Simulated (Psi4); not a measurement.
**Single-point calculation, with input and output: SiHSClF2**

- system: SiHSClF2, SMILES F[Si](F)(S)Cl
- method: B3LYP/6-31G*, RKS (Psi4 1.11)

The geometry comes from this level: PBE0-D4/def2-TZVP.

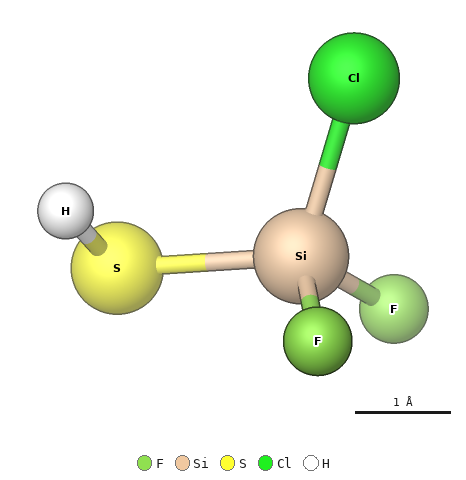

Fig. 1: The structure as given in the input (ball-and-stick view, seen at a tilt). Bond lengths as drawn: Cl–Si 2.02 Å, F–Si 1.58 Å, H–S 1.35 Å and S–Si 2.10 Å.

The input (input.inp):
```
memory 1600 mb

molecule system {
  0 1
  F      0.963400    -0.052900     1.442800
  Si     0.337800    -0.341700     0.024100
  F      0.460600    -1.889100    -0.244500
  S     -1.704700     0.119100    -0.051300
  Cl     1.458000     0.665600    -1.322100
  H     -1.473100     1.435000     0.104800
  symmetry c1
}

set {
  basis 6-31G*
  reference rks
  scf_type df
  guess core
}

e, wfn = energy('b3lyp', return_wfn=True)
```

Hardware: 1 thread of AMD EPYC (Zen 3), 64 GiB of memory available, shared host.

Launch command:
```bash
psi4 input.inp input.out -n 1
```

Output:
```
Psi4 1.11 release

   => Loading Basis Set <=

    Name: 6-31G*
    Role: ORBITAL
    Keyword: BASIS

         ---------------------------------------------------------
                                   SCF
                              RKS Reference
                        1 Threads,   1525 MiB Core
         ---------------------------------------------------------

  ==> Geometry <==

    Molecular point group: c1
    Full point group: C1

    Geometry (in Angstrom), charge = 0, multiplicity = 1:

       Center              X                  Y                   Z               Mass
    ------------   -----------------  -----------------  -----------------  -----------------
         F            0.728178087292     0.080947906353     1.624448641525    18.998403162730
         SI           0.102578087292    -0.207852093647     0.205748641525    27.976926534650
         F            0.225378087292    -1.755252093647    -0.062851358475    18.998403162730
         S           -1.939921912708     0.252947906353     0.130348641525    31.972071174400
         CL           1.222778087292     0.799447906353    -1.140451358475    34.968852682000
         H           -1.708321912708     1.568847906353     0.286448641525     1.007825032230

  Running in c1 symmetry.

  Rotational constants: A =      0.09928  B =      0.06391  C =      0.05462 [cm^-1]
  Rotational constants: A =   2976.22393  B =   1915.92115  C =   1637.34221 [MHz]
  Nuclear repulsion =  382.733671133014241

  Charge       = 0
  Multiplicity = 1
  Electrons    = 66
  Nalpha       = 33
  Nbeta        = 33

  ==> Algorithm <==

  SCF Algorithm Type is DF.
  DIIS enabled.
  MOM disabled.
  Fractional occupation disabled.
  Guess Type is CORE.
  Energy threshold   = 1.00e-06
  Density threshold  = 1.00e-06
  Integral threshold = 1.00e-12

  ==> Primary Basis <==

  Basis Set: 6-31G*
    Blend: 6-31G*
    Number of shells: 38
    Number of basis functions: 89
    Number of Cartesian functions: 89
    Spherical Harmonics?: false
    Max angular momentum: 2

  ==> DFT Potential <==

   => LibXC <=

    Version 7.1.2

   => Composite Functional: B3LYP <=

    B3LYP Hyb-GGA Exchange-Correlation Functional

    Deriv               =              1
    GGA                 =           TRUE
    Meta                =          FALSE

    Exchange Hybrid     =           TRUE
    MP2 Hybrid          =          FALSE

   => Exchange Functionals <=

    0.0800   Slater exchange
    0.7200         Becke 88

   => Exact (HF) Exchange <=

    0.2000               HF

   => Correlation Functionals <=

    0.1900   Vosko, Wilk & Nusair (VWN5_RPA)
    0.8100   Lee, Yang & Parr

   => LibXC Density Thresholds  <==

    XC_HYB_GGA_XC_B3LYP:  1.00E-15

   => Molecular Quadrature <=

    Radial Scheme          =       TREUTLER
    Pruning Scheme         =           NONE
    Nuclear Scheme         =       TREUTLER

    Blocking Scheme        =         OCTREE
    BS radius alpha        =              1
    Pruning alpha          =              1
    Radial Points          =             75
    Spherical Points       =            302
    Total Points           =         128818
    Total Blocks           =           1028
    Max Points             =            256
    Max Functions          =             86
    Weights Tolerance      =       1.00E-15

   => Loading Basis Set <=

    Name: (6-31G* AUX)
    Role: JKFIT
    Keyword: DF_BASIS_SCF

  ==> Integral Setup <==

  DFHelper Memory: AOs need 0.038 GiB; user supplied 0.865 GiB.
  SCF_SUBTYPE=INCORE selected. In-core MEM_DF algorithm will be used.
  Using in-core AOs.

  ==> MemDFJK: Density-Fitted J/K Matrices <==

    J tasked:                   Yes
    K tasked:                   Yes
    wK tasked:                   No
    Memory [MiB]:               885
    Algorithm:                 Core
    Schwarz Cutoff:           1E-12
    Mask sparsity (%):       1.9694
    Fitting Condition:        1E-10

   => Auxiliary Basis Set <=

  Basis Set: (6-31G* AUX)
    Blend: CC-PVDZ-JKFIT
    Number of shells: 165
    Number of basis functions: 577
    Number of Cartesian functions: 577
    Spherical Harmonics?: false
    Max angular momentum: 3

  Cached 100.0% of DFT collocation blocks in 0.253 [GiB].

  Minimum eigenvalue in the overlap matrix is 5.0907472307E-03.
  Reciprocal condition number of the overlap matrix is 8.7870516651E-04.
    Using symmetric orthogonalization.

  ==> Pre-Iterations <==

  SCF Guess: Core (One-Electron) Hamiltonian.

   -------------------------------------------------------
    Irrep   Nso     Nmo     Nalpha   Nbeta   Ndocc  Nsocc
   -------------------------------------------------------
     A         89      89      33      33      33       0
   -------------------------------------------------------
    Total      89      89      33      33      33       0
   -------------------------------------------------------

  ==> Iterations <==

                           Total Energy        Delta E     RMS |[F,P]|

   @DF-RKS iter   1: -1308.62327402690380   -1.30862e+03   8.82151e-02 ADIIS/DIIS
   @DF-RKS iter   2: -1247.94172175131143    6.06816e+01   8.94323e-02 ADIIS/DIIS
   @DF-RKS iter   3: -1334.13803581857451   -8.61963e+01   4.00789e-02 ADIIS/DIIS
   @DF-RKS iter   4: -1326.74979861810516    7.38824e+00   5.61997e-02 ADIIS/DIIS
   @DF-RKS iter   5: -1339.42612596697609   -1.26763e+01   3.77684e-02 ADIIS/DIIS
   @DF-RKS iter   6: -1347.55956472047319   -8.13344e+00   1.66175e-02 ADIIS/DIIS
   @DF-RKS iter   7: -1348.21838105300958   -6.58816e-01   6.27172e-03 ADIIS/DIIS
   @DF-RKS iter   8: -1348.29470916157652   -7.63281e-02   4.41570e-03 ADIIS/DIIS
   @DF-RKS iter   9: -1348.36493589469478   -7.02267e-02   4.10788e-04 ADIIS/DIIS
   @DF-RKS iter  10: -1348.36547875171914   -5.42857e-04   7.89004e-05 DIIS
   @DF-RKS iter  11: -1348.36549805727418   -1.93056e-05   2.15863e-05 DIIS
   @DF-RKS iter  12: -1348.36550016645333   -2.10918e-06   5.88600e-06 DIIS
   @DF-RKS iter  13: -1348.36550031265483   -1.46202e-07   2.06784e-06 DIIS
   @DF-RKS iter  14: -1348.36550032798414   -1.53293e-08   6.28539e-07 DIIS
  Energy and wave function converged.

  ==> Post-Iterations <==

   Electrons on quadrature grid:
      Ntotal   =   65.9999704159 ; deviation = -2.958e-05

    Orbital Energies [Eh]
    ---------------------

    Doubly Occupied:

       1A   -101.565655     2A    -88.905096     3A    -66.271040
       4A    -24.728595     5A    -24.727989     6A     -9.485805
       7A     -7.972644     8A     -7.247133     9A     -7.240880
      10A     -7.240600    11A     -5.936471    12A     -5.933525
      13A     -5.927644    14A     -5.408789    15A     -3.768908
      16A     -3.768384    17A     -3.767169    18A     -1.232719
      19A     -1.213178    20A     -0.863579    21A     -0.776374
      22A     -0.586473    23A     -0.523724    24A     -0.499391
      25A     -0.497575    26A     -0.459625    27A     -0.450557
      28A     -0.443249    29A     -0.430259    30A     -0.379227
      31A     -0.358740    32A     -0.353628    33A     -0.296982

    Virtual:

      34A     -0.009356    35A      0.003887    36A      0.045773
      37A      0.063753    38A      0.087757    39A      0.167088
      40A      0.204145    41A      0.270238    42A      0.277420
      43A      0.303879    44A      0.345310    45A      0.368457
      46A      0.378220    47A      0.450007    48A      0.470676
      49A      0.481401    50A      0.494393    51A      0.516958
      52A      0.562368    53A      0.633377    54A      0.695970
      55A      0.738106    56A      0.754940    57A      0.795303
      58A      0.815232    59A      0.832447    60A      0.848809
      61A      0.901884    62A      0.943244    63A      0.951211
      64A      1.077924    65A      1.170172    66A      1.200699
      67A      1.211562    68A      1.227226    69A      1.262351
      70A      1.340692    71A      1.361383    72A      1.405908
      73A      1.580041    74A      1.715996    75A      1.792252
      76A      1.806237    77A      1.811813    78A      1.819355
      79A      1.825737    80A      2.001681    81A      2.021277
      82A      2.189250    83A      2.828621    84A      2.859498
      85A      2.927717    86A      3.859261    87A      4.132211
      88A      4.227065    89A      4.429636

    Final Occupation by Irrep:
              A
    DOCC [    33 ]
    NA   [    33 ]
    NB   [    33 ]

  @DF-RKS Final Energy: -1348.36550032798414

   => Energetics <=

    Nuclear Repulsion Energy =            382.7336711330142407
    One-Electron Energy =               -2628.3448142477445799
    Two-Electron Energy =                 974.9107663784378701
    DFT Exchange-Correlation Energy =     -77.6651235916917670
    Empirical Dispersion Energy =           0.0000000000000000
    VV10 Nonlocal Energy =                  0.0000000000000000
    Total Energy =                      -1348.3655003279839093

Computation Completed

Properties will be evaluated at   0.000000,   0.000000,   0.000000 [a0]

Properties computed using the SCF density matrix

 Multipole Moments:

 ------------------------------------------------------------------------------------
     Multipole            Electronic (a.u.)      Nuclear  (a.u.)        Total (a.u.)
 ------------------------------------------------------------------------------------

 L = 1.  Multiply by 2.5417464519 to convert [e a0] to [Debye]
 Dipole X            :          3.4147075           -3.6693686           -0.2546611
 Dipole Y            :         -1.8194573            2.3205115            0.5010542
 Dipole Z            :          0.1609832           -0.1526703            0.0083128
 Magnitude           :                                                    0.5621181

 ------------------------------------------------------------------------------------

	total time  =          6 seconds =       0.10 minutes

    Psi4 run time: 0:00:06.24
```

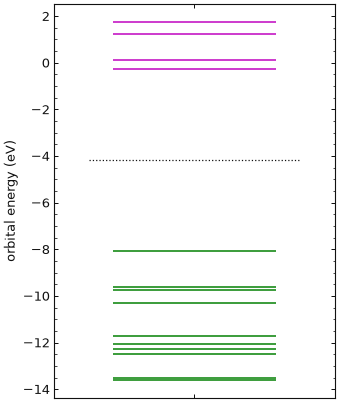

Fig. 2: Orbital energies near the frontier; the dotted line parts filled from empty levels, and levels within 0.02 eV of each other stand side by side. Highest filled −8.08 eV, lowest empty −0.25 eV, 7.83 eV apart.

Results in brief:

```csv
quantity,value
outcome,converged
total energy,−1348.365500 hartree
basis functions,89
HOMO,−8.08 eV
LUMO,−0.25 eV
dipole moment,1.43 D
wall time,7.8 s
peak memory,0.49 GiB
```
